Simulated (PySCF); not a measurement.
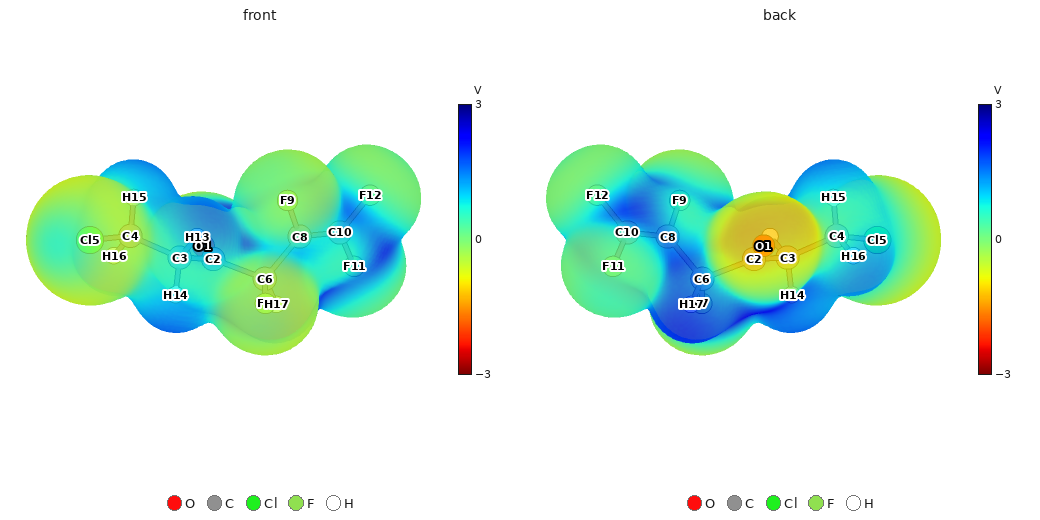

The picture shows: C$_{6}$H$_{5}$ClF$_{4}$O (SMILES O=C(CCCl)[C@H](F)C(F)=C(F)F). The electrostatic potential painted on the density surface at 0.004 e/bohr³, seen from the front and from behind; the colour scale runs from red (negative) to blue (positive).

Geometry: GFN2-xTB.

These are results of PBE0/pcSseg-1, SCF density, gas phase, non-relativistic in PySCF, not measurements.

```
atom    x (Å)    y (Å)    z (Å)
   O  -0.2013  -1.7118  -0.0391
   C  -0.2413  -0.6084   0.4275
   C  -1.4723   0.2292   0.5932
   C  -2.7070  -0.4855   0.0685
  Cl  -4.1654   0.4759   0.4249
   C   1.0658   0.0787   0.8899
   F   0.7955   1.1599   1.6941
   C   1.8305   0.5189  -0.3273
   F   1.1530   1.2998  -1.1855
   C   3.0835   0.1724  -0.6064
   F   3.8134  -0.5892   0.1896
   F   3.7555   0.5175  -1.6838
   H  -1.3204   1.1802   0.0740
   H  -1.5858   0.4694   1.6545
   H  -2.6566  -0.6165  -1.0117
   H  -2.8287  -1.4571   0.5465
   H   1.6743  -0.6214   1.4746
```

Q: Where is the surface potential most negative and most positive?

A: The most negative region (about −1.2 V) lies over O1, the most positive (about +2.2 V) over C2 and C6. Cl5 shows a σ-hole: about +0.6 V at the tip opposite its bond, against about −0.5 V on its flanks. O1 is a likely acceptor of a hydrogen bond.

Q: How polar is the molecule by this calculation?

A: Its dipole moment is 1.62 D.

The PBE0/pcSseg-1 NMR shielding run behind this (17 atoms in its input) took 48 s of wall time on one thread (processor not recorded).
